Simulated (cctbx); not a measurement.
# Structure factors of MnPt₃: free atoms against the crystal

MnPt₃ (space group Pm3̄m, No. 221), with a = 3.931 Å. Static structure factors of the conventional cell, from a PBE density from GPAW (a 450 eV cutoff and 6 × 6 × 6 k-points), are set against those of free spherical atoms at the same places. The geometry is the one relaxed with PBE. The run is spin-polarised and started ferromagnetic.

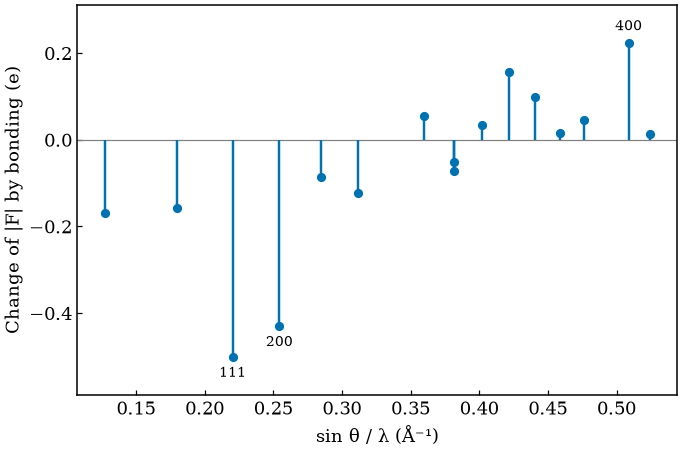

Among the reflections shown the largest change is on 111: |F| goes from 212.07 to 211.57 e, a change of −0.2 %.

```
reflection  d (Å)  free atoms (e)  crystal (e)  change (e)
       100  3.931           50.46        50.29      −0.170
       110  2.779           48.23        48.07      −0.158
       111  2.269          212.07       211.57      −0.502
       200  1.965          202.94       202.51      −0.431
       210  1.758           43.47        43.38      −0.086
       211  1.605           42.31        42.19      −0.122
       220  1.390          177.31       177.37       0.055
       221  1.310           39.54        39.49      −0.052
```

The structure is taken as given: this run doesn't tell whether it is the form that the compound takes at room conditions.

Values given without a source come from calculations.

Wall times in the study that this comes from, which may hold more runs than are used here (MnPt3), on shared hosts:

| program | run | level | atoms | k-mesh | cutoff | hardware | wall time |
| --- | --- | --- | --- | --- | --- | --- | --- |
| GPAW | SCF and density | PBE, spin-polarised | 4 | 6×6×6 | 450 eV | 4 MPI ranks of Arm Neoverse N1 | 33 s |
| cctbx | structure factors | – | – | – | – | 1 thread of Arm Neoverse N1 | 0.39 s |

Each time is that of one step. Some steps read the files of earlier runs, which need not all be listed here.
